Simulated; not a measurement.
# Geometry relaxation, with input and output: C$_{2}$HFSi

The run: geometry relaxation of C$_{2}$HFSi. Method and program: PBE0/def2-SVP, RKS.

Figures and captions count atoms from 1; the log counts them from 0 in places.

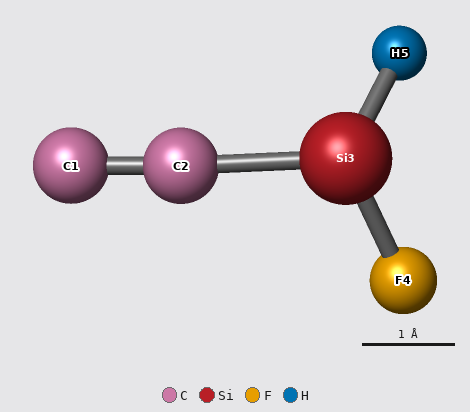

*The structure as given in the input (ball-and-stick view, seen on its broad side; atoms are numbered from 1 in the order of the input).*

Bond lengths as drawn: C–C 1.21 Å, C–Si 1.81 Å, F–Si 1.58 Å and H–Si 1.47 Å.

Results in brief:

| quantity | value |
| --- | --- |
| outcome | converged |
| total energy | −465.480326 hartree |
| basis functions | 65 |
| largest force | 0.014 eV/Å |
| SCF solution under orbital rotations | stable |
| dipole moment | 5.16 D |
| hardware | 1 thread of Arm Neoverse V2, 24 GiB of memory available, shared host |
| wall time | 15 s |
| peak memory | 0.13 GiB |

The input:
```yaml
crystal:
  periodic: [false, false, false]
  atoms:
    - {symbol: C, position_ang: [0.858400, -2.085100, 1.052200]}
    - {symbol: C, position_ang: [0.445300, -1.082600, 0.512900]}
    - {symbol: Si, position_ang: [-0.183000, 0.459200, -0.201300]}
    - {symbol: F, position_ang: [-1.479900, 0.138200, -1.044000]}
    - {symbol: H, position_ang: [-0.502800, 1.463000, 0.821300]}
basis:
  gaussian:
    orbitals: def2-SVP
relax: {}
hamiltonian:
  xc: pbe0
```

Launched with:
```bash
dft run molecule.yaml --threads 1 --pin off --max-ram 3480MiB --events-out events.jsonl --progress --plain --runs-dir runs
```

The program's output:
```
The last accepted step is kept in runs//last_step.txt (removed where the run ends without a failure and the disk answers)
Functional definition: PBE0
  name "PBE0"
  parameter a = 0.25
  parameter kappa = 0.804
  parameter beta = 0.06672455060314922
  exchange = (1 - a)*pbe_x(kappa = kappa, mu = beta*pi^2/3) + a*exact_x
  correlation = pbe_c(beta = beta)
692 factors; integrals over basis functions are off by at most 3.0e-4 eV
mean field evaluation 1: about -12655.7500 eV, gradient 5.3e1 eV
mean field evaluation 2: about -12555.1402 eV, gradient 1.6e2 eV
mean field evaluation 4: about -12658.9940 eV, gradient 4.3e1 eV
mean field evaluation 8: about -12665.0727 eV, gradient 2.3e-1 eV
mean field evaluation 16: about -12665.0897 eV, gradient 1.2e-4 eV
mean field -12665.08971377 eV, -465.4334622749 hartree, gradient 6.9e-5 eV, S^2 0.000000; 0 other end points of the search recorded, 0 dependent functions left out
the calculation of the forces begins
reference -12665.08973267 eV, -465.4334629695 hartree; 18, 18 occupied and 47, 47 virtual orbitals, 692 factors
relax step   1: F+E_penalty+E_count = -12665.08971377 eV  Δ(F+E_penalty+E_count) = +0.000e0 eV  max|allowed force component| = 7.500e0 eV/Å  Δτ_max = 0.0000 Å  (30 SCF iters, accepted)
these checks for a lower state are left out or cut short: starts, cluster_reference, orbital_swaps, neighbouring_geometries, increment
692 factors; integrals over basis functions are off by at most 3.6e-4 eV
mean field -12666.00575310 eV, -465.4671260992 hartree, gradient 1.5e-5 eV, S^2 0.000000; 0 other end points of the search recorded, 0 dependent functions left out
the calculation of the forces begins
reference -12666.00577195 eV, -465.4671267919 hartree; 18, 18 occupied and 47, 47 virtual orbitals, 692 factors
relax step   2: F+E_penalty+E_count = -12666.00575310 eV  Δ(F+E_penalty+E_count) = -9.160e-1 eV  max|allowed force component| = 2.343e0 eV/Å  Δτ_max = 0.1948 Å  (40 SCF iters, accepted)
these checks for a lower state are left out or cut short: starts, cluster_reference, orbital_swaps, neighbouring_geometries, increment
692 factors; integrals over basis functions are off by at most 3.6e-4 eV
mean field evaluation 32: about -12666.2863 eV, gradient 1.1e-2 eV
mean field -12666.28629840 eV, -465.4774359491 hartree, gradient 1.4e-5 eV, S^2 0.000000; 0 other end points of the search recorded, 0 dependent functions left out
the calculation of the forces begins
reference -12666.28631713 eV, -465.4774366375 hartree; 18, 18 occupied and 47, 47 virtual orbitals, 692 factors
relax step   3: F+E_penalty+E_count = -12666.28629840 eV  Δ(F+E_penalty+E_count) = -2.805e-1 eV  max|allowed force component| = 1.536e0 eV/Å  Δτ_max = 0.1946 Å  (33 SCF iters, accepted)
these checks for a lower state are left out or cut short: starts, cluster_reference, orbital_swaps, neighbouring_geometries, increment
692 factors; integrals over basis functions are off by at most 3.5e-4 eV
mean field -12666.32886435 eV, -465.4790002188 hartree, gradient 1.4e-5 eV, S^2 0.000000; 0 other end points of the search recorded, 0 dependent functions left out
the calculation of the forces begins
reference -12666.32888308 eV, -465.4790009070 hartree; 18, 18 occupied and 47, 47 virtual orbitals, 692 factors
relax step   4: F+E_penalty+E_count = -12666.32886435 eV  Δ(F+E_penalty+E_count) = -4.257e-2 eV  max|allowed force component| = 8.476e-1 eV/Å  Δτ_max = 0.0178 Å  (33 SCF iters, accepted)
these checks for a lower state are left out or cut short: starts, cluster_reference, orbital_swaps, neighbouring_geometries, increment
692 factors; integrals over basis functions are off by at most 3.4e-4 eV
mean field -12666.35626369 eV, -465.4800071258 hartree, gradient 1.8e-5 eV, S^2 0.000000; 0 other end points of the search recorded, 0 dependent functions left out
the calculation of the forces begins
reference -12666.35628240 eV, -465.4800078136 hartree; 18, 18 occupied and 47, 47 virtual orbitals, 692 factors
relax step   5: F+E_penalty+E_count = -12666.35626369 eV  Δ(F+E_penalty+E_count) = -2.740e-2 eV  max|allowed force component| = 4.135e-1 eV/Å  Δτ_max = 0.0366 Å  (32 SCF iters, accepted)
these checks for a lower state are left out or cut short: starts, cluster_reference, orbital_swaps, neighbouring_geometries, increment
692 factors; integrals over basis functions are off by at most 3.4e-4 eV
mean field -12666.35809197 eV, -465.4800743139 hartree, gradient 1.5e-5 eV, S^2 0.000000; 0 other end points of the search recorded, 0 dependent functions left out
the calculation of the forces begins
reference -12666.35811070 eV, -465.4800750024 hartree; 18, 18 occupied and 47, 47 virtual orbitals, 692 factors
relax step   6: F+E_penalty+E_count = -12666.35809197 eV  Δ(F+E_penalty+E_count) = -1.828e-3 eV  max|allowed force component| = 3.625e-1 eV/Å  Δτ_max = 0.0225 Å  (32 SCF iters, accepted)
these checks for a lower state are left out or cut short: starts, cluster_reference, orbital_swaps, neighbouring_geometries, increment
692 factors; integrals over basis functions are off by at most 3.3e-4 eV
mean field -12666.36094851 eV, -465.4801792899 hartree, gradient 1.4e-5 eV, S^2 0.000000; 0 other end points of the search recorded, 0 dependent functions left out
the calculation of the forces begins
reference -12666.36096724 eV, -465.4801799781 hartree; 18, 18 occupied and 47, 47 virtual orbitals, 692 factors
relax step   7: F+E_penalty+E_count = -12666.36094851 eV  Δ(F+E_penalty+E_count) = -2.857e-3 eV  max|allowed force component| = 3.320e-1 eV/Å  Δτ_max = 0.0101 Å  (32 SCF iters, accepted)
these checks for a lower state are left out or cut short: starts, cluster_reference, orbital_swaps, neighbouring_geometries, increment
692 factors; integrals over basis functions are off by at most 3.3e-4 eV
mean field evaluation 64: about -12666.3485 eV, gradient 1.5e-1 eV
mean field -12666.36483729 eV, -465.4803221999 hartree, gradient 2.3e-5 eV, S^2 0.000000; 0 other end points of the search recorded, 0 dependent functions left out
the calculation of the forces begins
reference -12666.36485595 eV, -465.4803228856 hartree; 18, 18 occupied and 47, 47 virtual orbitals, 692 factors
relax step   8: F+E_penalty+E_count = -12666.36483729 eV  Δ(F+E_penalty+E_count) = -3.889e-3 eV  max|allowed force component| = 2.831e-2 eV/Å  Δτ_max = 0.0594 Å  (31 SCF iters, accepted)
these checks for a lower state are left out or cut short: starts, cluster_reference, orbital_swaps, neighbouring_geometries, increment
692 factors; integrals over basis functions are off by at most 3.3e-4 eV
mean field -12666.36492721 eV, -465.4803255046 hartree, gradient 1.4e-5 eV, S^2 0.000000; 0 other end points of the search recorded, 0 dependent functions left out
the calculation of the forces begins
reference -12666.36494587 eV, -465.4803261903 hartree; 18, 18 occupied and 47, 47 virtual orbitals, 692 factors
relax step   9: F+E_penalty+E_count = -12666.36492721 eV  Δ(F+E_penalty+E_count) = -8.993e-5 eV  max|allowed force component| = 9.284e-3 eV/Å  Δτ_max = 0.0083 Å  (32 SCF iters, accepted)
```

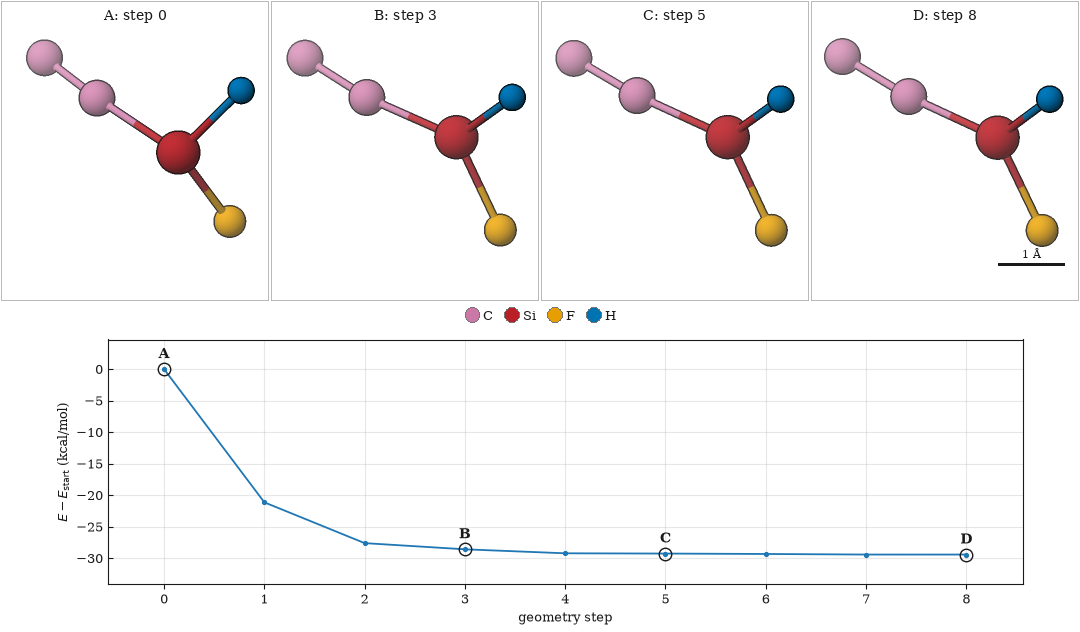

*Frames of the relaxation (ball-and-stick view, seen at a tilt) above the curves, on which the letters mark them (the first geometry is step 0 here and step 1 in the log).*

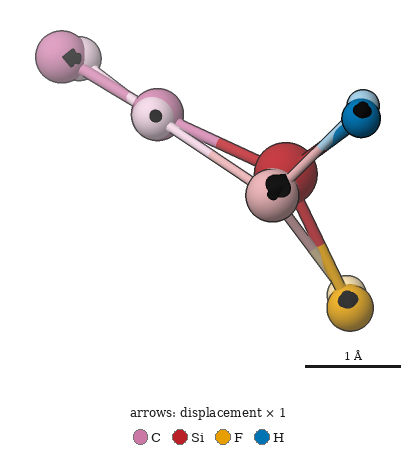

*Start (faint) and end (solid) with the displacements as black arrows, at true length (ball-and-stick view, seen at a tilt). The two geometries are laid on each other by the best rigid fit.*

The atom that moves furthest after the best rigid fit is Si3 (0.44 Å). By element the largest moves are Si 0.44 Å, F 0.24 Å, H 0.20 Å, C 0.20 Å. Among the contacts that change: C2–Si3 1.812 → 1.681 Å, C1–C2 1.211 → 1.277 Å, Si3–F4 1.580 → 1.602 Å, Si3–H5 1.468 → 1.473 Å. Among the angles that change: C2–Si3–H5 112.5° → 129.0°, C2–Si3–F4 108.8° → 124.6°, C1–C2–Si3 176.8° → 172.6°. Over 8 geometry steps the energy falls by 29.4 kcal/mol. The largest force component goes from 7.5 to 0.0093 eV/Å. (Atoms are counted from 1 in the order of the input.)

```
692 factors; integrals over basis functions are off by at most 3.3e-4 eV
mean field -12666.36492721 eV, -465.4803255046 hartree, gradient 1.4e-5 eV, S^2 0.000000; 1 other end points of the search recorded, 0 dependent functions left out
the calculation of the forces begins
reference -12666.36494587 eV, -465.4803261903 hartree; 18, 18 occupied and 47, 47 virtual orbitals, 692 factors
Total energy: -12666.36494587 eV, -465.4803261903 hartree
Atom 0 at     1.062563    -2.109847     1.031011 Å, force    -0.003297     0.006110    -0.003486 eV/Å
Atom 1 at     0.379865    -1.145692     0.545516 Å, force     0.000857    -0.002664     0.001771 eV/Å
Atom 2 at    -0.443914     0.240419     0.071547 Å, force     0.006889    -0.009284     0.007469 eV/Å
Atom 3 at    -1.431823     0.325650    -1.186878 Å, force    -0.003012     0.002717    -0.004027 eV/Å
Atom 4 at    -0.428690     1.582170     0.679903 Å, force    -0.001438     0.003122    -0.001726 eV/Å
Dipole moment:    -0.437455     0.968031    -0.154036 e Å
```

Trajectory as extended XYZ (Å, eV, eV/Å), 9 frames, from step=1 to step=9:
```
5
Properties=species:S:1:pos:R:3:forces:R:3 step=1 energy=-12665.08971
C     0.8584   -2.0851    1.0522    2.0937  -5.2235   2.8770
C     0.4453   -1.0826    0.5129   -2.0111   7.5004  -4.2222
Si   -0.1830    0.4592   -0.2013    0.3974  -3.7333   2.9201
F    -1.4799    0.1382   -1.0440   -0.7427   0.5436  -1.2646
H    -0.5028    1.4630    0.8213    0.2627   0.9128  -0.3103
5
Properties=species:S:1:pos:R:3:forces:R:3 step=2 energy=-12666.00575
C     0.9399   -2.1574    1.0491    0.1884  -0.3468   0.1748
C     0.4558   -1.1095    0.5142   -0.5281   2.2231  -0.9759
Si   -0.2880    0.3692   -0.0641   -0.4274  -2.3432   1.4570
F    -1.4841    0.1895   -1.1372    0.5152   0.6138   0.0545
H    -0.4856    1.6009    0.7791    0.2520  -0.1469  -0.7103
5
Properties=species:S:1:pos:R:3:forces:R:3 step=3 energy=-12666.28630
C     0.9798   -2.1423    1.0189   -0.1687   0.3928  -0.1886
C     0.4362   -1.0937    0.5163    0.9134  -1.2864   0.5885
Si   -0.3878    0.2666    0.0678   -1.5359   1.1704  -0.8396
F    -1.4465    0.2317   -1.1824    0.7673   0.3222   0.8942
H    -0.4437    1.6304    0.7204    0.0239  -0.5991  -0.4545
5
Properties=species:S:1:pos:R:3:forces:R:3 step=4 energy=-12666.32886
C     0.9922   -2.1438    1.0204   -0.0387   0.1316  -0.0625
C     0.4375   -1.1040    0.5227    0.3341  -0.3754   0.2406
Si   -0.4050    0.2675    0.0715   -0.8476   0.4042  -0.5442
F    -1.4424    0.2490   -1.1835    0.5570   0.2563   0.6905
H    -0.4444    1.6241    0.7100   -0.0049  -0.4167  -0.3244
5
Properties=species:S:1:pos:R:3:forces:R:3 step=5 energy=-12666.35626
C     1.0128   -2.1407    1.0228    0.1395  -0.1996   0.0976
C     0.4365   -1.1162    0.5316   -0.2517   0.4135  -0.0881
Si   -0.4338    0.2576    0.0831   -0.0769  -0.2178  -0.2967
F    -1.4336    0.2846   -1.1833    0.2245   0.1029   0.3527
H    -0.4439    1.6074    0.6869   -0.0355  -0.0989  -0.0656
5
Properties=species:S:1:pos:R:3:forces:R:3 step=6 energy=-12666.35809
C     1.0144   -2.1415    1.0125    0.2108  -0.3203   0.1553
C     0.4361   -1.1064    0.5519   -0.2791   0.3625  -0.1749
Si   -0.4375    0.2519    0.0786   -0.0878  -0.0223  -0.2164
F    -1.4354    0.2892   -1.1871    0.2136   0.0469   0.3140
H    -0.4396    1.5995    0.6852   -0.0576  -0.0668  -0.0780
5
Properties=species:S:1:pos:R:3:forces:R:3 step=7 energy=-12666.36095
C     1.0181   -2.1416    1.0177    0.1595  -0.2296   0.1147
C     0.4348   -1.1116    0.5481   -0.2567   0.3320  -0.1506
Si   -0.4361    0.2513    0.0778   -0.0082  -0.1171  -0.1370
F    -1.4348    0.2980   -1.1823    0.1344   0.0198   0.1935
H    -0.4440    1.5965    0.6798   -0.0289  -0.0051  -0.0206
5
Properties=species:S:1:pos:R:3:forces:R:3 step=8 energy=-12666.36484
C     1.0591   -2.1110    1.0361    0.0079  -0.0066   0.0013
C     0.3864   -1.1452    0.5404   -0.0262   0.0283  -0.0130
Si   -0.4425    0.2398    0.0702   -0.0103  -0.0016  -0.0122
F    -1.4348    0.3276   -1.1861    0.0262  -0.0097   0.0274
H    -0.4302    1.5814    0.6805    0.0024  -0.0104  -0.0034
5
Properties=species:S:1:pos:R:3:forces:R:3 step=9 energy=-12666.36493
C     1.0626   -2.1098    1.0310   -0.0033   0.0061  -0.0035
C     0.3799   -1.1457    0.5455    0.0009  -0.0027   0.0018
Si   -0.4439    0.2404    0.0715    0.0069  -0.0093   0.0075
F    -1.4318    0.3256   -1.1869   -0.0030   0.0027  -0.0040
H    -0.4287    1.5822    0.6799   -0.0014   0.0031  -0.0017
```

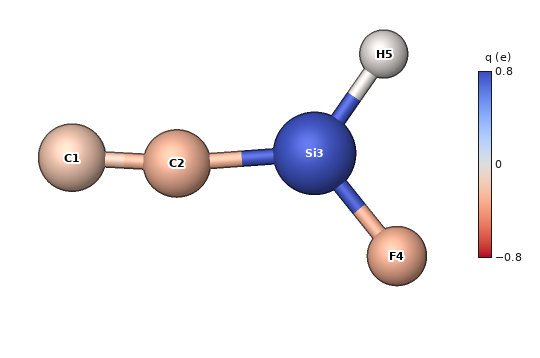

*Mulliken charges, as the colour of each atom (ball-and-stick view, seen on its broad side; atoms are numbered from 1 in the order of the input).*

By element: C −0.27 to −0.18, Si +0.76, F −0.29 and H −0.02 e.
